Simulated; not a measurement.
**BSiH$_{4}$S$_{2}$Cl: single-point calculation**

BSiH$_{4}$S$_{2}$Cl, set up with RKS B2PLYP/cc-pVTZ-DK.

The geometry comes from this level: PBE0-D4/def2-TZVP.

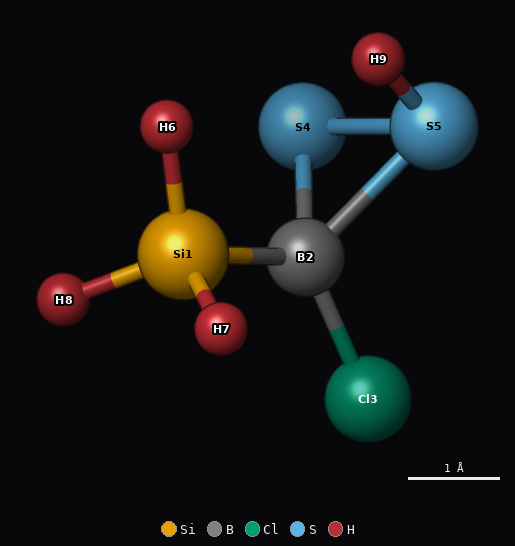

Figure 1. The input geometry (ball-and-stick view, seen at a tilt; atoms are numbered from 1 in the order of the input).

### The input
```yaml
crystal:
  periodic: [true, true, true]
  atoms:
    - {symbol: Si, position_ang: [-0.529873, -1.050507, -0.451579]}
    - {symbol: B, position_ang: [0.920158, 0.261704, 0.015256]}
    - {symbol: Cl, position_ang: [2.542731, -0.338131, 0.475327]}
    - {symbol: S, position_ang: [0.771570, 1.999807, -0.698938]}
    - {symbol: S, position_ang: [0.242503, 1.719890, 1.263519]}
    - {symbol: H, position_ang: [-1.844485, -0.339832, -0.484292]}
    - {symbol: H, position_ang: [-0.637049, -2.162302, 0.532972]}
    - {symbol: H, position_ang: [-0.290036, -1.639203, -1.797439]}
    - {symbol: H, position_ang: [-1.087020, 1.502274, 1.128174]}
basis:
  gaussian: {orbitals: cc-pVTZ-DK}
hamiltonian: {xc: {name: B2PLYP}}
scf: {lower_state_search: light}
```

Run on 4 threads of Arm Neoverse V2, 23 GiB of memory available, shared host.

Launch command:
```bash
dft run in.yaml --threads 4 --pin off --events-out ev --progress --plain --max-ram 10444MiB
```

### Log
```
Error: YAML parse error: error: line 2 column 3: crystal: missing field `lattice` (a structure is typed as `lattice` and `atoms`, a molecule's as `atoms` in Å alone, or read from a run's directory, `checkpoint`)
 --> <input>:2:3
  |
1 | crystal:
2 |   periodic: [true, true, true]
  |   ^ crystal: missing field `lattice` (a structure is typed as `lattice` and `atoms`, a molecule's as `atoms` in Å alone, or read from a run's directory, `checkpoint`)
3 |   atoms:
4 |     - {symbol: Si, position_ang: [-0.529873, -1.050507, -0.451579]}
  |
```

### Outcome

```csv
quantity,value
outcome,refused by the program
```

### Diagnosis

A setting was made wrong on purpose: periodic. The program refused the input: “YAML parse error: error: line 2 column 3: crystal: missing field `lattice` (a structure is typed as `lattice` and `atoms`, a molecule's as `atoms` in Å alone, or read from a run's directory, `checkpoint`) --> <input>:2:3 | 1 | crystal: 2 | periodic: [true, true, true] | ^ crystal: missing field `lattice` (a structure …”

Run time: the run behind this (9 atoms in its input) lasted 0.05 s of wall time on 4 threads of Arm Neoverse V2. The machine was shared, and the program was a development build.
